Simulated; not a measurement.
# H on a two-dimensional sheet of ZrS₂ of the 1T type: an adsorbate along a line and in height, part 2 of 2

Aim: map the energy of H on a two-dimensional sheet of ZrS₂ of the 1T type (3 atoms of substrate and one adsorbate in a 1 × 1 cell) over two coordinates, and find its wells, ridges and stiffness.

DFT PBE+D3(BJ), scalar-relativistic, plane waves, PAW. Earlier steps stand in the parts before.

## (6) Grid point (0.70 Å, 0.61 Å)

Contents of input.yaml:

```yaml
crystal:
  lattice:
    - [3.6492442636, 0.0, 0.0]
    - [-1.8246221318, 3.1603382369, 0.0]
    - [0.0, 0.0, 19.9173085211]
  atoms:
    - { symbol: Zr, position: [0.0, 0.0, 0.2740658586] }
    - { symbol: S, position: [0.3333333333, 0.6666666667, 0.3473013692] }
    - { symbol: S, position: [0.6666666667, 0.3333333333, 0.2008303479] }
    - { symbol: H, position: [0.4444444444, 0.5555555556, 0.3779279973], spin: 1.0 }
basis:
  ecutwfc: 420
kpoints:
  mp_grid: { grid: [9, 9, 1] }
hamiltonian:
  xc: pbe
  pseudopotentials: { kind: paw, paw: { folder: soft_1 } }
  dispersion: d3bj
scf:
  occupations: { method: gaussian, width: 0.05 }
output:
  forces: true
  eigenvalues: true
  populations: true
magnetization:
  spin_polarized: true
efield:
  axis: 3
  dipole_correction: true
  ramp_width: 0.04
```

Started as:

```bash
$ dft run input.yaml --threads 1 --pin off --max-ram 3072MiB --backend cpu --events-out ev --progress --plain --runs-dir out
```

Standard output (excerpt; [...] marks lines left out):

```text
Warning: RAYON_NUM_THREADS=1 ignored (pool sized by the plan → 1); use --threads N
[...]
Pseudopotentials: kind: paw
Pseudopotential: Zr, paw, valence charge 12, recommended cutoff 420 eV (normal), <dir>
Pseudopotential: S, paw, valence charge 6, recommended cutoff 420 eV (normal), <dir>
Pseudopotential: H, paw, valence charge 1, recommended cutoff 420 eV (normal), <dir>
Functional definition: PBE
[...]
Crystal: 4 atoms, lattice volume = 229.703 Å³
Basis set: ecut = 420 eV, 4399 PW (Γ), exchange–correlation on 50×50×270 points (8 copies of the dense FFT grid, shifted against one another)
Bands: 17, of which v1, the nominal top of the filled ones, is band 13 counted from 1 (12 counted from 0)
Symmetry: 2 space group operations
k-points: 25 of 81 (time reversal used)
[...]
Starting moments: Σ|m| = 1 μB on 1 of 4 sites
[...]
WARN: the starting moments were not kept: the SCF closed with an absolute magnetisation of 1.4e-5 μB, where they sum to 1 μB in size (1 site). That is at most 0.1 of that sum. Measured as dr2_m measures the in/out step, that magnetisation stands 2.9e-11 eV from none, at or under the [...]
Free energy (F): -6002.726992 eV
[...]
E sigma→0 (E₀):  -6002.725799 eV
Entropy (-TS):   -0.002385 eV (-0.596 meV/atom)
Fermi energy:    -0.076058 eV
Dipole field:    D = 0.140315 V/Å  (p = 0.178118 e·Å, saw-weighted, corrected)
Work function:   Φ+ = 2.5658 eV   Φ− = 5.3605 eV
Levels:          The Fermi level and band energies are counted from a zero that moves with the ramp; work functions are not
[...]
--- Forces (eV/Å), atoms counted from 1 ---
  atom   1  Zr    -0.12375031     0.07144728    -2.08407495
  atom   2  S    -22.48643153    12.98254730   -21.70067419
  atom   3  S      0.13936981    -0.08046520     0.13710536
  atom   4  H     22.47080918   -12.97352773    23.64762523
[...]
--- Band table (eV; the first three rows and the last of 50) ---
  k-point 0 ↑: bands = ["-49.8462", "-27.9514", "-27.8612", "-27.8188", "-17.7247", "-13.0952", "-8.9093", "-5.3114", "-4.7539", "-3.3391", "-2.4235", "-2.0085", "0.1736", "0.2450", "0.5218", "1.6184", "2.4449"]
[...]
--- Löwdin populations: 4 sites ---
  site symbol       q [e]    m [muB]
     0     Zr     11.5151     0.0000
     1      S      6.1062     0.0000
     2      S      6.2462     0.0000
     3      H      0.8520     0.0000
  spilling = 0.011218 (of n_electrons = 25.000000)
```

It took 35 s on 1 thread of Intel Xeon Platinum 8488C (Sapphire Rapids), shared host; peak memory 0.54 GiB.

This gives work function 2.57 eV (top face), 5.36 eV (bottom face); dipole along +c 0.178 e·Å per cell.

## (7) The run at (0.70 Å, 1.51 Å)

input.yaml: that of step 6 with these lines changed.

```diff
@@ -9,3 +9,3 @@
     - { symbol: S, position: [0.6666666667, 0.3333333333, 0.2008303479] }
-    - { symbol: H, position: [0.4444444444, 0.5555555556, 0.3779279973], spin: 1.0 }
+    - { symbol: H, position: [0.4444444444, 0.5555555556, 0.4231148256], spin: 1.0 }
 basis:
```

Started as:

```bash
$ dft run input.yaml --threads 1 --pin off --max-ram 3072MiB --backend cpu --events-out ev --progress --plain --runs-dir out
```

Standard output (excerpt; [...] marks lines left out):

```text
[...]
SCF converged after 18 iterations
Magnetization: 0.6934 μB (12.8467 up, 12.1533 down)
Absolute magnetization: 0.7250 μB (∫|ρ↑−ρ↓|, with the PAW one-centre terms)
Spin contamination: 0.0070 ħ² per cell (⟨S²⟩ above its minimum at these occupations)
Per-site moments (μB) at R_I (Å): [(0.1642979822792455, 1.0570522218948593), (0.015429662566411342, 0.686948329357157), (0.04744127431434108, 1.0570522223625236), (0.12859101122887212, 0.686948329357157)]
Free energy (F): -6007.662011 eV
[...]
E sigma→0 (E₀):  -6007.660470 eV
Entropy (-TS):   -0.003081 eV (-0.770 meV/atom)
Fermi energy:    -0.701166 eV
Dipole field:    D = 0.076789 V/Å  (p = 0.097478 e·Å, saw-weighted, corrected)
Work function:   Φ+ = 3.9438 eV   Φ− = 5.4732 eV
Levels:          The Fermi level and band energies are counted from a zero that moves with the ramp; work functions are not
[...]
--- Forces (eV/Å), atoms counted from 1 ---
  atom   1  Zr    -0.16254635     0.09384618    -1.05293157
  atom   2  S      1.04452443    -0.60305646     2.44188029
  atom   3  S      0.05065934    -0.02924818     0.20030928
  atom   4  H     -0.93263633     0.53845784    -1.58925029
[...]
--- Band table (eV; the first three rows and the last of 50) ---
  k-point 0 ↑: bands = ["-50.3681", "-28.4599", "-28.3518", "-28.3357", "-15.1312", "-13.3695", "-7.4697", "-4.8118", "-4.7158", "-4.0418", "-2.2310", "-2.1474", "-0.6793", "-0.1472", "-0.0902", "1.1350", "2.7203"]
[...]
--- Löwdin populations: 4 sites ---
  site symbol       q [e]    m [muB]
     0     Zr     11.3960     0.3259
     1      S      6.1896     0.0301
     2      S      6.2732     0.0619
     3      H      0.9717     0.2450
  spilling = 0.006781 (of n_electrons = 25.000000)
```

It took 27 s on 1 thread of Intel Xeon Platinum 8488C (Sapphire Rapids), shared host; peak memory 0.54 GiB.

From the log: work function 3.94 eV (top face), 5.47 eV (bottom face); dipole along +c 0.097 e·Å per cell.

## (8) The run at (4.21 Å, 1.91 Å)

input.yaml: that of step 7 with these lines changed.

```diff
@@ -9,3 +9,3 @@
     - { symbol: S, position: [0.6666666667, 0.3333333333, 0.2008303479] }
-    - { symbol: H, position: [0.4444444444, 0.5555555556, 0.4231148256], spin: 1.0 }
+    - { symbol: H, position: [1.0, 0.0, 0.4431978604], spin: 1.0 }
 basis:
```

Started as:

```bash
$ dft run input.yaml --threads 1 --pin off --max-ram 3072MiB --backend cpu --events-out ev --progress --plain --runs-dir out
```

Standard output (excerpt; [...] marks lines left out):

```text
[...]
this state was not tested for a lower state beside it, because the mixer in use, unlike msr1, does not test its closes by its own steps (another_mixer; see scf.mixing.algorithm and scf.lower_state_search)
SCF converged after 12 iterations
Magnetization: 1.0000 μB (13.0000 up, 12.0000 down)
Absolute magnetization: 1.0143 μB (∫|ρ↑−ρ↓|, with the PAW one-centre terms)
Spin contamination: 0.0022 ħ² per cell (⟨S²⟩ above its minimum at these occupations)
Per-site moments (μB) at R_I (Å): [(0.01829631036911614, 1.0570522219667535), (0.0379391694462029, 1.0570522219667535), (0.008355574934444982, 1.0570522224344179), (0.8068517992922055, 1.1730599666940267)]
Free energy (F): -6007.051027 eV
[...]
E sigma→0 (E₀):  -6007.051027 eV
Fermi energy:    -1.788189 eV
Dipole field:    D = -0.007627 V/Å  (p = -0.009682 e·Å, saw-weighted, corrected)
Work function:   Φ+ = 5.9502 eV   Φ− = 5.7982 eV
Levels:          The Fermi level and band energies are counted from a zero that moves with the ramp; work functions are not
[...]
--- Forces (eV/Å), atoms counted from 1 ---
  atom   1  Zr    -0.00000000    -0.00000000    -0.03239444
  atom   2  S      0.00000000    -0.00000000    -0.03249705
  atom   3  S      0.00000000     0.00000000     0.01368092
  atom   4  H      0.00000000     0.00000000     0.05119783
[...]
--- Band table (eV; the first three rows and the last of 24) ---
  k-point 0 ↑: bands = ["-51.2550", "-29.3225", "-29.1635", "-29.1635", "-14.8799", "-13.7304", "-6.4560", "-5.0346", "-5.0346", "-4.3450", "-2.4270", "-2.4270", "-2.3119", "-0.7278", "-0.7278", "0.2301", "2.8000"]
[...]
--- Löwdin populations: 4 sites ---
  site symbol       q [e]    m [muB]
     0     Zr     11.2196     0.0303
     1      S      6.3097     0.0181
     2      S      6.3207     0.0117
     3      H      1.0108     0.9310
  spilling = 0.005567 (of n_electrons = 25.000000)
```

Run time: 10 s. Hardware: 1 thread of Intel Xeon Platinum 8488C (Sapphire Rapids), shared host; peak memory 0.47 GiB.

Read from this run: gap on the mesh 0.96 eV; ionisation potential 6.43 eV (top face), 6.28 eV (bottom face); electron affinity 5.47 eV (top face), 5.32 eV (bottom face); dipole along +c -0.010 e·Å per cell.

## (9) The run at (4.92 Å, 1.51 Å)

input.yaml: that of step 8 with these lines changed.

```diff
@@ -9,3 +9,3 @@
     - { symbol: S, position: [0.6666666667, 0.3333333333, 0.2008303479] }
-    - { symbol: H, position: [1.0, 0.0, 0.4431978604], spin: 1.0 }
+    - { symbol: H, position: [1.1111111111, -0.1111111111, 0.4231148256], spin: 1.0 }
 basis:
```

Started as:

```bash
$ dft run input.yaml --threads 1 --pin off --max-ram 3072MiB --backend cpu --events-out ev --progress --plain --runs-dir out
```

Standard output (excerpt; [...] marks lines left out):

```text
[...]
SCF converged after 17 iterations
Magnetization: 0.9356 μB (12.9678 up, 12.0322 down)
Absolute magnetization: 0.9763 μB (∫|ρ↑−ρ↓|, with the PAW one-centre terms)
Spin contamination: 0.0202 ħ² per cell (⟨S²⟩ above its minimum at these occupations)
Per-site moments (μB) at R_I (Å): [(0.07804290878707189, 1.0570522218948593), (0.04854724792948068, 0.8506892676812321), (0.019505185937568156, 1.0570522223625236), (0.48691571614363455, 0.8506892676812321)]
Free energy (F): -6007.084972 eV
[...]
E sigma→0 (E₀):  -6007.084320 eV
Entropy (-TS):   -0.001305 eV (-0.326 meV/atom)
Fermi energy:    -1.399564 eV
Dipole field:    D = -0.003118 V/Å  (p = -0.003958 e·Å, saw-weighted, corrected)
Work function:   Φ+ = 5.5228 eV   Φ− = 5.4607 eV
Levels:          The Fermi level and band energies are counted from a zero that moves with the ramp; work functions are not
[...]
--- Forces (eV/Å), atoms counted from 1 ---
  atom   1  Zr    -0.17061721     0.09850589    -0.32260287
  atom   2  S     -0.16804088     0.09701845     0.49920831
  atom   3  S      0.09609913    -0.05548286     0.07453354
  atom   4  H      0.24256211    -0.14004330    -0.25114448
[...]
--- Band table (eV; the first three rows and the last of 50) ---
  k-point 0 ↑: bands = ["-51.1745", "-29.2580", "-29.0974", "-29.0961", "-15.0273", "-13.8306", "-6.8674", "-5.1651", "-5.0555", "-4.3403", "-2.6068", "-2.4862", "-1.3707", "-0.7185", "-0.6858", "0.2768", "2.6978"]
[...]
--- Löwdin populations: 4 sites ---
  site symbol       q [e]    m [muB]
     0     Zr     11.2565     0.1452
     1      S      6.2603     0.0433
     2      S      6.3058     0.0253
     3      H      1.0256     0.6975
  spilling = 0.006066 (of n_electrons = 25.000000)
```

Wall time 25 s (1 thread of Intel Xeon Platinum 8488C (Sapphire Rapids), shared host); peak memory 0.54 GiB.

Read from this run: work function 5.52 eV (top face), 5.46 eV (bottom face).

## (10) The run at (4.92 Å, 0.15 Å)

input.yaml: that of step 9 with these lines changed.

```diff
@@ -9,3 +9,3 @@
     - { symbol: S, position: [0.6666666667, 0.3333333333, 0.2008303479] }
-    - { symbol: H, position: [1.1111111111, -0.1111111111, 0.4231148256], spin: 1.0 }
+    - { symbol: H, position: [1.1111111111, -0.1111111111, 0.3548325073], spin: 1.0 }
 basis:
```

Started as:

```bash
$ dft run input.yaml --threads 1 --pin off --max-ram 3072MiB --backend cpu --events-out ev --progress --plain --runs-dir out
```

Standard output (excerpt; [...] marks lines left out):

```text
[...]
WARN: the starting moments were not kept: the SCF closed with an absolute magnetisation of 3.1e-6 μB, where they sum to 1 μB in size (1 site). That is at most 0.1 of that sum. Measured as dr2_m measures the in/out step, that magnetisation stands 1.1e-12 eV from none, at or under the [...]
SCF converged after 16 iterations
Magnetization: 0.0000 μB (12.5000 up, 12.5000 down)
Absolute magnetization: 0.0000 μB (∫|ρ↑−ρ↓|, with the PAW one-centre terms)
Spin contamination: 0.0000 ħ² per cell (⟨S²⟩ above its minimum at these occupations)
Per-site moments (μB) at R_I (Å): [(2.146957790215419e-7, 0.7240509165894798), (3.8019802075946584e-8, 0.5826898657095897), (1.5409769807328804e-7, 1.0570522223625236), (2.7296164636774996e-7, 0.5826898657095897)]
Free energy (F): -6007.660721 eV
[...]
E sigma→0 (E₀):  -6007.659878 eV
Entropy (-TS):   -0.001687 eV (-0.422 meV/atom)
Fermi energy:    -1.140004 eV
Dipole field:    D = 0.059272 V/Å  (p = 0.075241 e·Å, saw-weighted, corrected)
Work function:   Φ+ = 4.5453 eV   Φ− = 5.7258 eV
Levels:          The Fermi level and band energies are counted from a zero that moves with the ramp; work functions are not
[...]
--- Forces (eV/Å), atoms counted from 1 ---
  atom   1  Zr    -0.95080636     0.54894831    -3.76259614
  atom   2  S      1.45087999    -0.83766595     1.42955208
  atom   3  S     -0.23731140     0.13701180     0.04887755
  atom   4  H     -0.26276290     0.15170623     2.28417119
[...]
--- Band table (eV; the first three rows and the last of 50) ---
  k-point 0 ↑: bands = ["-50.3736", "-28.6213", "-28.3839", "-28.3359", "-16.0831", "-13.5681", "-7.6582", "-5.9499", "-4.9476", "-3.4061", "-3.0671", "-2.3649", "-1.3479", "-0.4641", "-0.0089", "2.3690", "2.8704"]
[...]
--- Löwdin populations: 4 sites ---
  site symbol       q [e]    m [muB]
     0     Zr     11.4740     0.0000
     1      S      6.1188     0.0000
     2      S      6.2674     0.0000
     3      H      0.9362     0.0000
  spilling = 0.008146 (of n_electrons = 25.000000)
```

Run time: 33 s. Hardware: 1 thread of Intel Xeon Platinum 8488C (Sapphire Rapids), shared host; peak memory 0.54 GiB.

This gives work function 4.55 eV (top face), 5.73 eV (bottom face); dipole along +c 0.075 e·Å per cell.

## (11) The run at (4.92 Å, 1.91 Å)

input.yaml: that of step 10 with these lines changed.

```diff
@@ -9,3 +9,3 @@
     - { symbol: S, position: [0.6666666667, 0.3333333333, 0.2008303479] }
-    - { symbol: H, position: [1.1111111111, -0.1111111111, 0.3548325073], spin: 1.0 }
+    - { symbol: H, position: [1.1111111111, -0.1111111111, 0.4431978604], spin: 1.0 }
 basis:
```

Started as:

```bash
$ dft run input.yaml --threads 1 --pin off --max-ram 3072MiB --backend cpu --events-out ev --progress --plain --runs-dir out
```

Standard output (excerpt; [...] marks lines left out):

```text
Warning: RAYON_NUM_THREADS=1 ignored (pool sized by the plan → 1); use --threads N
[...]
[... 5 set-up lines as earlier in the session ...]
[...]
Crystal: 4 atoms, lattice volume = 229.703 Å³
Basis set: ecut = 420 eV, 4399 PW (Γ), exchange–correlation on 50×50×270 points (8 copies of the dense FFT grid, shifted against one another)
Bands: 17, of which v1, the nominal top of the filled ones, is band 13 counted from 1 (12 counted from 0)
[... 1 set-up line as earlier in the session ...]
k-points: 25 of 81 (time reversal used)
[...]
Starting moments: Σ|m| = 1 μB on 1 of 4 sites
[...]
Fermi energy:    -1.752935 eV
Dipole field:    D = -0.010938 V/Å  (p = -0.013886 e·Å, saw-weighted, corrected)
Work function:   Φ+ = 5.9610 eV   Φ− = 5.7431 eV
Levels:          The Fermi level and band energies are counted from a zero that moves with the ramp; work functions are not
[...]
--- Forces (eV/Å), atoms counted from 1 ---
  atom   1  Zr    -0.04044125     0.02334877    -0.12091224
  atom   2  S     -0.02757866     0.01592255     0.09051334
  atom   3  S      0.02710886    -0.01565131     0.03053369
  atom   4  H      0.04089913    -0.02361313    -0.00011366
[...]
--- Band table (eV; the first three rows and the last of 50) ---
  k-point 0 ↑: bands = ["-51.2734", "-29.3448", "-29.1866", "-29.1859", "-14.9382", "-13.7859", "-6.5731", "-5.1057", "-5.0710", "-4.3895", "-2.5476", "-2.4704", "-2.1034", "-0.7632", "-0.7555", "0.2378", "2.7348"]
[...]
--- Löwdin populations: 4 sites ---
  site symbol       q [e]    m [muB]
     0     Zr     11.2261     0.0751
     1      S      6.2975     0.0064
     2      S      6.3178     0.0206
     3      H      1.0176     0.8848
  spilling = 0.005637 (of n_electrons = 25.000000)
```

It took 32 s on 1 thread of Intel Xeon Platinum 8488C (Sapphire Rapids), shared host; peak memory 0.53 GiB.

From the log: gap on the mesh 0.66 eV (a mesh can miss band crossings, so it may be none); dipole along +c -0.014 e·Å per cell.

## (12) The map

62 points were computed, and 10 have no value (skipped by design, atoms too close, or no result). Energies in eV, from the lowest computed point:

| height of H4 above the plane of S2 (Å) ↓, position of H4 along the long diagonal of the hexagonal surface cell, from above S2 (Å) → | 0.00 | 0.70 | 1.40 | 2.11 | 2.81 | 3.51 | 4.21 | 4.92 | 5.62 |
| --- | --- | --- | --- | --- | --- | --- | --- | --- | --- |
| 3.11 | 1.05 | 1.05 | 1.04 | 1.04 | 1.04 | 1.04 | 1.04 | 1.04 | 1.05 |
| 2.41 | 1.02 | 1.03 | 1.02 | 1.02 | 1.02 | 1.03 | 1.03 | 1.03 | 1.03 |
| 1.91 | 0.72 | 0.88 | 1.01 | 1.00 | 1.02 | 1.04 | 1.04 | 1.04 | 0.89 |
| 1.51 | 0.00 | 0.43 | 0.96 | 1.02 | 1.03 | 1.06 | 1.06 | 1.01 | 0.41 |
| 1.06 | 1.77 | 0.20 | 0.87 | 1.10 | 1.06 | 0.93 | 0.93 | 0.64 | 0.16 |
| 0.61 | – | 5.36 | 0.70 | 1.26 | 0.81 | 0.37 | 0.50 | 0.14 | 5.28 |
| 0.15 | – | – | 0.45 | 0.89 | 0.23 | 0.24 | 0.98 | 0.43 | – |
| −0.30 | – | – | 0.36 | 0.57 | 0.28 | – | – | – | – |

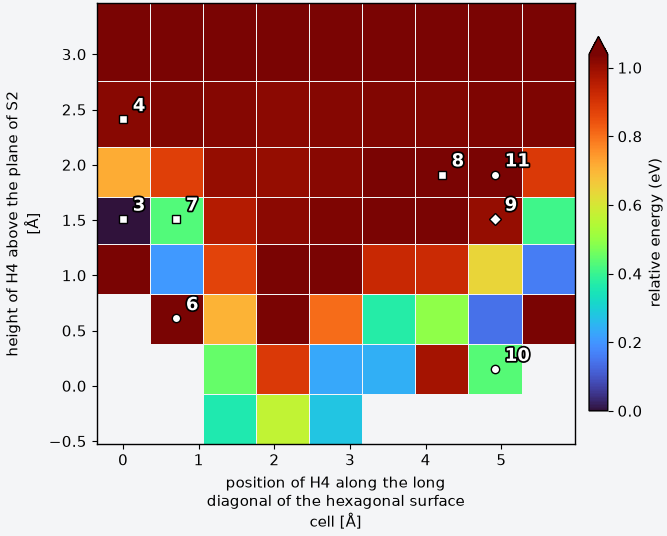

The map; numbers mark the steps of this session that print a point's run. In the figure: one coloured cell a grid point, one colour for all values above the top of the scale, blanks where no value was computed.

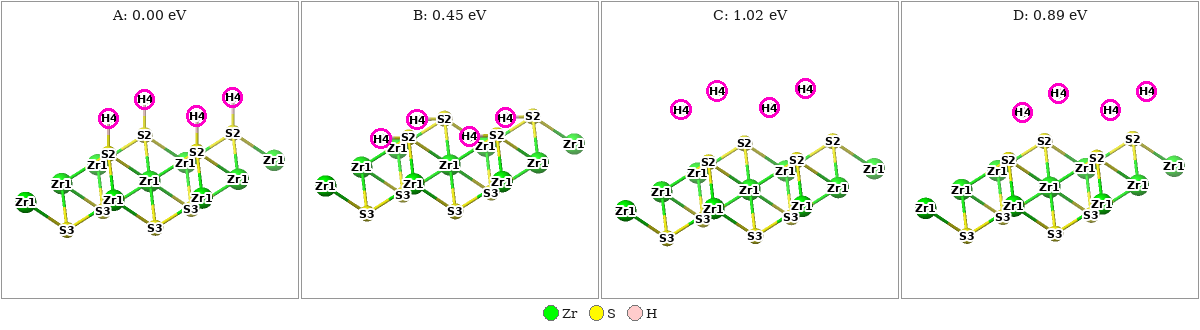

Structures on the grid, at one scale: A at (0.00 Å, 1.51 Å); B at (1.40 Å, 0.15 Å); C at (1.40 Å, 2.41 Å); D at (5.62 Å, 1.91 Å). Rings mark the moved atoms.

The dipole moment (e·Å) at each point:

```tsv
height of H4 above the plane of S2 (Å) ↓, position of H4 along the long diagonal of the hexagonal surface cell, from above S2 (Å) →	0.00	0.70	1.40	2.11	2.81	3.51	4.21	4.92	5.62
3.11	0.00	0.00	0.00	0.00	0.00	0.00	0.00	0.00	0.00
2.41	0.00	0.00	0.00	0.00	0.00	0.00	0.00	−0.01	−0.01
1.91	0.03	0.01	−0.01	0.00	−0.01	−0.01	−0.01	−0.01	0.01
1.51	0.16	0.10	0.00	−0.01	−0.01	−0.01	−0.01	0.00	0.11
1.06	0.23	0.20	0.05	0.00	0.02	0.04	0.04	0.09	0.20
0.61	–	0.18	0.13	0.02	0.07	0.07	0.07	0.11	0.17
0.15	–	–	0.09	0.05	0.05	0.05	0.04	0.08	–
−0.30	–	–	0.07	0.04	0.05	–	–	–	–
```

## (13) What came out

This closing draws on all 2 parts.

```
                                                                                   quantity                                                                            value
                                                                               lowest point                                         (0.00 Å, 1.51 Å) [nearest 1 S at 1.51 Å]
                                       highest computed point (blank points may lie higher)                                       (0.70 Å, 0.61 Å), 5.36 eV above the lowest
                      lowest point against the clean substrate (no gas reference taken off)                                                                       -14.691 eV
                                                                        dipole moment (e·Å)  −0.01 at (4.92 Å, 1.91 Å) to 0.23 at (0.00 Å, 1.06 Å); 0.16 at the lowest point
                                                                        time for all points                                                  25 min on 1 thread, shared host
step 5, run with starting moments, dr2_threshold 1.0e-05, ecutwfc left out (against step 4)                                                                     0.0 meV/atom
```

In words: The lowest computed point is at (0.00 Å, 1.51 Å) [nearest 1 S at 1.51 Å]. The highest computed point, (0.70 Å, 0.61 Å) [nearest 1 S at 0.93 Å], lies 5.36 eV above the lowest. The host is rigid and the atom is kept to this plane, so wells and barriers of the map are not those of diffusion. The gap on the mesh closes on part of the grid. Where forces pass 15 eV/Å atoms stand far too close, the PAW spheres overlap strongly and those numbers are rough.

The gaps are Kohn-Sham values of a semilocal functional, not quasiparticle or optical gaps. Such gaps usually fall short of the measured ones.
